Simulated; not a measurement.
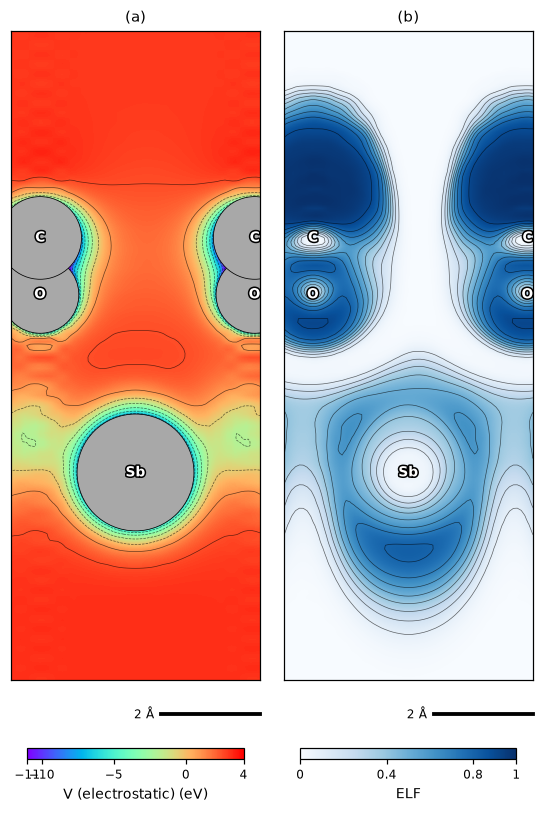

Figure. GaSbCO (slab). (a) electrostatic potential energy of an electron; (b) ELF on the (11̄0) plane of the calculation cell, a cut from vacuum to vacuum. Grey discs cover the atomic cores in the potential map.

A point of a scan over the structure, not its minimum; not relaxed (largest force 1.6 eV/Å); PAW files of the earlier set (soft_1).

Theory: DFT PBE+D3(BJ), scalar-relativistic, plane waves, PAW.

```cif
data_structure
_symmetry_space_group_name_H-M 'P 1'
_symmetry_Int_Tables_number 1
_cell_length_a 4.3492
_cell_length_b 4.3492
_cell_length_c 19.2551
_cell_angle_alpha 90.000
_cell_angle_beta 90.000
_cell_angle_gamma 120.000
_cell_volume 315.42
loop_
_atom_site_label
_atom_site_type_symbol
_atom_site_fract_x
_atom_site_fract_y
_atom_site_fract_z
_atom_site_occupancy
Ga1 Ga 0.33333 0.66667 0.24436 1
Sb1 Sb 0.66667 0.33333 0.20774 1
O1 O 0.22222 0.88889 0.39497 1
C1 C 0.22222 0.88889 0.45469 1
```

What does the map show?

Answer. Atoms in the plane: Sb, O and C.
C–O (1.15 Å): the ELF peaks at about 0.85 between the atoms (inside overlapping PAW spheres, so only a guide); a short, multiple covalent bond.
The ELF also peaks beside O, away from the bonds: lone-pair regions.
Outside the cores the potential energy rises away from the atoms and is highest in the vacuum; its zero is arbitrary.

Metal or insulator at this level of theory?

Answer. It is gapped, with a Kohn–Sham gap of 0.93 eV on the k-point mesh (the band edges may lie off the mesh, which would make the gap smaller).

The PBE+D3(BJ) single point behind this (4 atoms in its input) needed 20 s of wall time on one thread of Arm Neoverse V2, with a peak memory of 0.48 GiB. The command was `dft run input.yaml --threads 1 --pin off --max-ram 3072MiB --backend cpu --events-out ev --progress --plain --runs-dir out`. The host was shared with other jobs. The program was a development build.
